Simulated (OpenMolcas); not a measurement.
# A workflow on SiCl2F (SMILES F[Si](Cl)Cl)

We compute a series of 13 runs (UHF/ANO-XS-VDZP, CASSCF(5,6)/ANO-XS-VDZP, CASPT2(5,6)/ANO-XS-VDZP, MC-PDFT[tPBE](5,6)/ANO-XS-VDZP, CASPT2(4,6)/ANO-XS-VDZP, DMRG(5,6)/ANO-XS-VDZP, SC-NEVPT2(5,6)/ANO-XS-VDZP, PC-NEVPT2(5,6)/ANO-XS-VDZP) of Cl2FSi. 

The results are computed with OpenMolcas 26.06.

1 further run of the same task is left out (set aside as unsound or not needed).

### 1 The molecule

SiCl2F: 4 atoms, total charge 0, spin state doublet. As SMILES, `F[Si](Cl)Cl`. The shape is that of a GFN2-xTB optimisation.

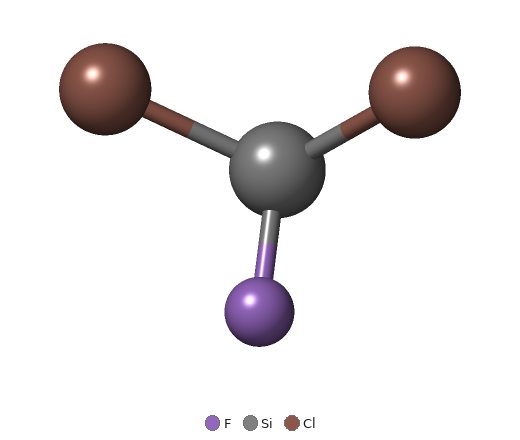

The structure, seen from a chosen angle (fluorine purple, silicon grey, chlorine brown).

### 2 The energy at UHF/ANO-XS-VDZP (DKH2, RICD fitting, scramble 0.25) (run 1)

File step1.input:

```
>>> EXPORT MOLCAS_PRINT=2

&gateway
  coord
  4
  angstrom
  F        1.188320      -0.376450       0.907180
  Si       0.062910      -0.422220      -0.255610
  Cl      -1.686390      -0.399210       0.731740
  Cl       0.435160       1.197870      -1.383320
  basis
  ANO-XS-VDZP
  group
  NoSym
  ricd

&seward
  relativistic
  R02E00

&scf
  uhf
  spin
  2
  scramble
  0.25
  prorbitals
  1
```

The run is started by

```bash
$ export MOLCAS_MEM=1860
$ pymolcas step1.input > step1.log
```

Output, cut to the lines that bear on the results:

```text
--- Start Module: gateway ---
[...]
--- Stop Module: gateway /rc=_RC_ALL_IS_WELL_ ---
--- Start Module: seward ---
[...]
      Basis functions           68
--- Stop Module: seward /rc=_RC_ALL_IS_WELL_ ---
--- Start Module: scf ---
[...]
       Convergence after  13 Iterations
[...]
::    Total SCF energy                              -1310.9282781275
[...]
      Total spin, S                                     0.5020177588
[...]
      Total electronic charge=   57.000000
      Total            charge=   -0.000000
[...]
      Dipole Moment (debye):
      Origin of the operator (angstrom)=   -0.1661    0.0767   -0.1086
                   X= -5.5784E-01               Y= -8.3511E-01               Z= -1.1895E+00           Total=  1.5568E+00
      Quadrupole Moment (debye*angstrom):
[...]
--- Stop Module: scf /rc=_RC_ALL_IS_WELL_ ---
[...]
```

Run time: 4.2 s. Hardware: 1 thread of AMD EPYC 7R43 (Zen 3), shared host; peak memory 0.075 GiB.

### 3 The energy at CASSCF(5,6)/ANO-XS-VDZP (DKH2, RICD fitting) (run 2)

File step2.inp:

```
&GATEWAY
  Coord
  4
  angstrom
  F        1.188320      -0.376450       0.907180
  Si       0.062910      -0.422220      -0.255610
  Cl      -1.686390      -0.399210       0.731740
  Cl       0.435160       1.197870      -1.383320
  Basis=ANO-XS-VDZP
  Group=NoSym
  RICD

&SEWARD
  Relativistic=R02E00

&RASSCF
  FileOrb=$CurrDir/step1.UnaOrb
  Spin=2
  Nactel=5 0 0
  Inactive=26
  Ras2=6
  OrbListing=Nothing
  OrbAppear=Compact
```

The run is started by

```bash
$ export MOLCAS_MEM=1860
$ pymolcas step2.inp > step2.log
```

Output, cut to the lines that bear on the results:

```text
--- Start Module: gateway ---
[...]
--- Stop Module: gateway /rc=_RC_ALL_IS_WELL_ ---
--- Start Module: seward ---
[...]
      Basis functions           68
--- Stop Module: seward /rc=_RC_ALL_IS_WELL_ ---
--- Start Module: rasscf ---
[...]
      Number of active orbitals                  6
[...]
      Spin quantum number                      0.5
[...]
      Active orbitals                            6
[...]
      Number of CSFs                           210
[...]
      Number of root(s) required                 1
[...]
 ###    WARNING: Large orbital rotation.                                     ###
 ###############################################################################
      Molecular orbital  32 of symmetry 1 MO space 2  weight is    0.387268
[...]
      Convergence after 27 iterations
[...]
      printout of CI-coefficients larger than  0.05 for root  1
      energy=   -1310.949308
      conf/sym  111111     Coeff  Weight
             1  22u000   0.99158 0.98322
            65  udu0ud  -0.06009 0.00361
      Natural orbitals and occupation numbers for root  1
      sym 1:   1.985170   1.984296   1.000086   0.002728   0.012184   0.015536
      ************************************************************************************************************************
      *                                                    Final results                                                     *
[...]
::    RASSCF root number  1 Total energy:  -1310.94930803
[...]
      Total electronic charge=   57.000000
      Total            charge=   -0.000000
[...]
      Dipole Moment (debye):
      Origin of the operator (angstrom)=   -0.1661    0.0767   -0.1086
                   X= -6.2320E-01               Y= -7.3616E-01               Z= -1.1803E+00           Total=  1.5243E+00
      Quadrupole Moment (debye*angstrom):
[...]
--- Stop Module: rasscf /rc=_RC_ALL_IS_WELL_ ---
[...]
```

Wall time 6.3 s (1 thread of AMD EPYC 7R43 (Zen 3), shared host); peak memory 0.079 GiB.

Runs 3 to 9 aren't shown in full; the table further down has their settings and results.

### 4 The quartet: a single-point energy at CASPT2(5,6)/ANO-XS-VDZP (DKH2, RICD fitting, ipea shift 0.25 Eh, pt2 variant SS) (run 10)

File step10.input:

```
>>> EXPORT MOLCAS_PRINT=2

&GATEWAY
 COORD
 4
 angstrom
 F        1.188320      -0.376450       0.907180
 Si       0.062910      -0.422220      -0.255610
 Cl      -1.686390      -0.399210       0.731740
 Cl       0.435160       1.197870      -1.383320
 BASIS=ANO-XS-VDZP
 GROUP=NoSym
 RICD

&SEWARD
 RELATIVISTIC=R02E00

&RASSCF
 FILEORB=$CurrDir/step2.RasOrb
 SPIN=4
 NACTEL=5 0 0
 INACTIVE=26
 RAS2=6
 ORBLISTING=Nothing
 ORBAPPEAR=Compact

&CASPT2
 IMAGINARY=0.3
```

The run is started by

```bash
$ export MOLCAS_MEM=1860
$ pymolcas step10.input > step10.log
```

Output, cut to the lines that bear on the results:

```text
--- Start Module: gateway ---
[...]
--- Stop Module: gateway /rc=_RC_ALL_IS_WELL_ ---
[...]
      Basis functions           68
[...]
--- Start Module: rasscf ---
[...]
      Number of active orbitals                  6
[...]
      Spin quantum number                      1.5
[...]
      Active orbitals                            6
[...]
      Number of CSFs                            84
[...]
      Number of root(s) required                 1
[...]
      Convergence after 99 iterations
[...]
      printout of CI-coefficients larger than  0.05 for root  1
      energy=   -1310.623618
      conf/sym  111111     Coeff  Weight
             6  u2u00u   0.99569 0.99141
            63  u0u02u   0.06672 0.00445
      Natural orbitals and occupation numbers for root  1
      sym 1:   1.000005   1.984882   1.000641   0.004065   0.011167   0.999240
      ************************************************************************************************************************
      *                                                    Final results                                                     *
[...]
::    RASSCF root number  1 Total energy:  -1310.62361849
[...]
      Total electronic charge=   57.000000
      Total            charge=   -0.000000
[...]
      Dipole Moment (debye):
      Origin of the operator (angstrom)=   -0.1661    0.0767   -0.1086
                   X= -4.5222E+00               Y= -8.8264E-01               Z=  1.9964E+00           Total=  5.0214E+00
      Quadrupole Moment (debye*angstrom):
[...]
--- Stop Module: rasscf /rc=_RC_ALL_IS_WELL_ ---
[...]
--- Start Module: caspt2 ---
[...]
      E2 (Variational):          -0.5006508303
      Total energy:           -1311.1242693243
[...]
      Reference weight:           0.86612
[...]
::    CASPT2 Root  1     Total energy:  -1311.12426932
[...]
--- Stop Module: caspt2 /rc=_RC_ALL_IS_WELL_ ---
[...]
```

Run time: 15 s. Hardware: 1 thread of AMD EPYC 7R43 (Zen 3), shared host; peak memory 0.079 GiB.

Runs 11 to 12 aren't shown in full; the table further down has their settings and results.

(Part 1 of 2 ends here.)
